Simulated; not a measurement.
```yaml
atoms:
  - { symbol: O, position_ang: [-0.1740, -1.5800, 0.2973] }
  - { symbol: C, position_ang: [-0.2190, -0.3121, -0.2189] }
  - { symbol: F, position_ang: [-0.7873, -0.3446, -1.4832] }
  - { symbol: C, position_ang: [-1.1221, 0.5011, 0.6842] }
  - { symbol: F, position_ang: [-1.1264, 1.8161, 0.2812] }
  - { symbol: C, position_ang: [1.1658, 0.2949, -0.3686] }
  - { symbol: F, position_ang: [1.9877, -0.6444, -0.9622] }
  - { symbol: H, position_ang: [0.5401, -2.0557, -0.1445] }
  - { symbol: H, position_ang: [-0.7621, 0.4475, 1.7141] }
  - { symbol: H, position_ang: [-2.1363, 0.1012, 0.6205] }
  - { symbol: H, position_ang: [1.1308, 1.1830, -0.9989] }
  - { symbol: H, position_ang: [1.5799, 0.5380, 0.6130] }
```

Geometry: PBE0-D4/def2-TZVP.

Method: RKS PBE0-D4/def2-TZVPP.

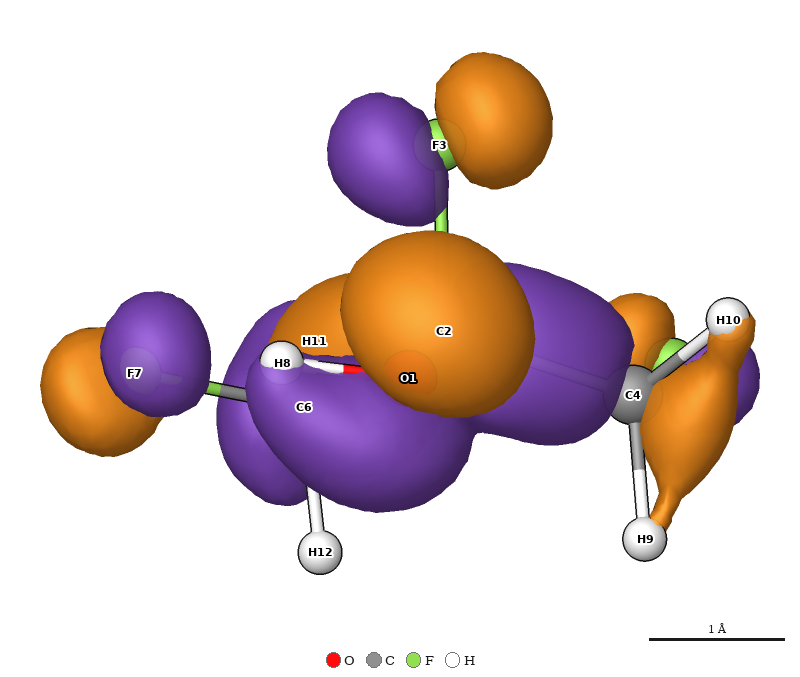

C$_{3}$H$_{5}$F$_{3}$O (SMILES OC(F)(CF)CF). The HOMO at ±0.15 Å⁻³ᐟ² (orange and purple are the two phases), seen from one side.

Question: What is the character of this orbital?

Answer: It lies mainly on O1 (about 30 %), C2 (about 15 %), C6 (about 15 %), F3 (about 10 %), F7 (about 10 %) and C4 (about 5 %). Its energy is −9.31 eV.

A run of the PBE0-D4/def2-TZVPP single point behind this (12 atoms in its input) needed 3.2 s of wall time on 4 threads of Arm Neoverse V2. Command: `dft run in.yaml --threads 4 --pin off --events-out ev --progress --plain --max-ram 11315MiB`. The host was shared with other jobs. The program was a development build.
